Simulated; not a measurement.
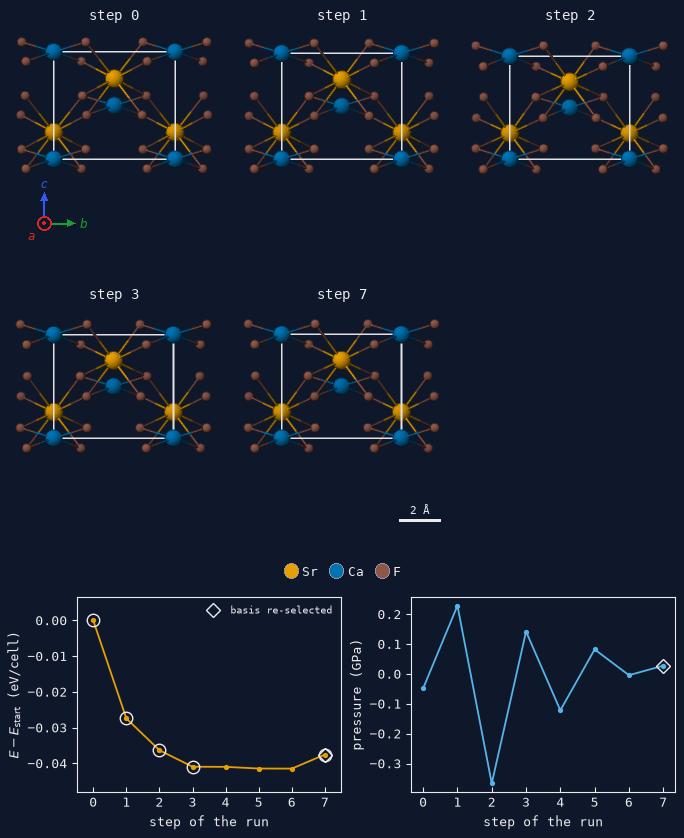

Frames of a relaxation of solid SrCaF$_{4}$ (built on the BPO4-82 type type), marked on the history of the run. The picture is a ball-and-stick view of the conventional cell (2 times the calculation's cell), seen along the a axis. Lengths and directions refer to the drawn axes.

These are results of DFT, r2SCAN+rVV10, plane waves, PAW, not measurements. Set-up: plane-wave cutoff 500 eV; k-point mesh 6 × 6 × 6; occupations fermi dirac; smearing width 0.03 eV; no spin polarisation; cell and atoms relaxed; force threshold 0.01 eV/Å; at most 120 steps.

Question: What happens along the run?

Answer: The largest moves relative to the cell, 0.10 Å, are those of F atoms. Sr and Ca stay in place. The drawn cell changes as follows: a = b 6.030 → 5.948 Å (−1.4 %), c 5.336 → 5.161 Å (−3.3 %); the volume changes by −5.9 %. Among the contacts that change: F–Sr 2.689 → 2.599 Å, Ca–Sr 3.297 → 3.242 Å, Ca–F 2.162 → 2.195 Å, F–Sr 2.435 → 2.458 Å. Among the angles between lasting bonds that change: Sr–F–Sr 158.0° → 154.6°, Sr–F–Ca 91.4° → 88.1°. The space group stays I-4 (No. 82). After 6 accepted moves (7 points after the start) the energy has fallen by 37.5 meV per cell of the calculation. Largest force component: 0.16 eV/Å at the start, 0.00065 eV/Å at the end. Pressure: −0.05 GPa at the start and 0.03 GPa at the end. At 1 point the geometry stayed and the basis and grid were re-selected for the new cell (energy shift of 3.9 meV per cell of the calculation at most each time). Energy changes below include the shifts from bases selected anew. From step 0 to 1: F atoms move most (0.05 Å), volume −3.3 %, energy −27.4 meV per cell of the calculation. From step 1 to 2: F atoms move most (0.08 Å), volume −3.3 %, energy −8.9 meV per cell of the calculation. From step 2 to 3: F atoms move most (0.04 Å), volume +0.4 %, energy −4.6 meV per cell of the calculation. From step 3 to 7: volume +0.1 %, energy +3.4 meV per cell of the calculation.

```tsv
step	E − E(0), meV/atom	largest force component, eV/Å	pressure, GPa	volume, Å³/atom	note
0	0.00	0.1613	-0.05	16.172	
1	-4.57	0.1044	0.23	15.644	
2	-6.06	0.0628	-0.37	15.134	
3	-6.82	0.0167	0.14	15.193	
4	-6.83	0.0104	-0.12	15.263	
5	-6.91	0.0093	0.08	15.203	
6	-6.91	0.0006	0.00	15.215	
7	-6.26	0.0006	0.03	15.215	same geometry, new basis
```

Time and hardware: the r2SCAN+rVV10 relaxation behind this (6 atoms in its input) took 2.2 min of wall time on 2 threads of Arm Neoverse V1, with a peak memory of 0.79 GiB. The command was `dft run input.yaml --threads 2 --pin off --max-ram 2211MiB --backend cpu --events-out ev --progress --plain --runs-dir out`. The host was shared, so the time is rough. The program was a development build.
